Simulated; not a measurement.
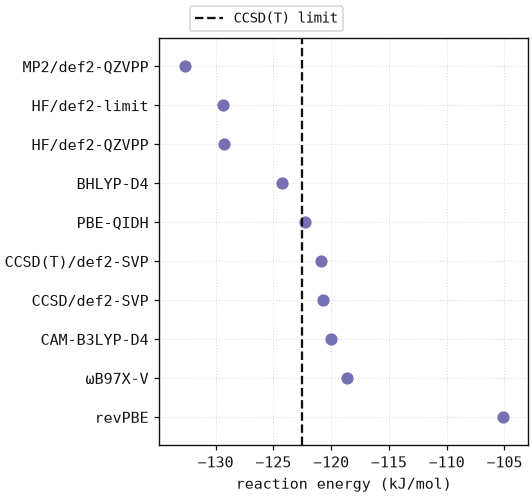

Electronic reaction energy of AlSiH₅S ([AlH2][SiH2]S) + AlH₃S ([AlH2][SH]) → Al₂H₄S ([AlH2][S][AlH2]) + SiH₄S ([SiH3]S) (SMILES in brackets) at several levels (functionals in def2-TZVPP unless a basis is named), isolated molecules at PBE0-D4 triple-zeta geometries, minima by their frequencies, no zero-point or thermal terms. The line is frozen-core CCSD(T) at the basis limit (MP2 extrapolated from triple and quadruple zeta, plus CCSD(T) less MP2 in a smaller set). PBE-QIDH holds a correlation term that converges slowly with the basis, so part of the distance to the limit is basis error. No dispersion term is added to PBE-QIDH and revPBE. The distance of MP2/def2-QZVPP, CCSD(T)/def2-SVP and CCSD/def2-SVP to the limit includes basis error.

What range do the values span, the line included?

Answer. From −132.7 kJ/mol (MP2/def2-QZVPP) to −105.1 kJ/mol (revPBE).

Give the values.

Answer.
```
           level  kJ/mol  less CCSD(T) limit
  MP2/def2-QZVPP  −132.7               −10.2
   HF/def2-limit  −129.4                −6.9
   HF/def2-QZVPP  −129.3                −6.8
        BHLYP-D4  −124.2                −1.7
        PBE-QIDH  −122.3                 0.2
CCSD(T)/def2-SVP  −120.8                 1.6
   CCSD/def2-SVP  −120.7                 1.8
    CAM-B3LYP-D4  −120.0                 2.5
         ωB97X-V  −118.6                 3.9
          revPBE  −105.1                17.3
   CCSD(T) limit  −122.5                 0.0
```
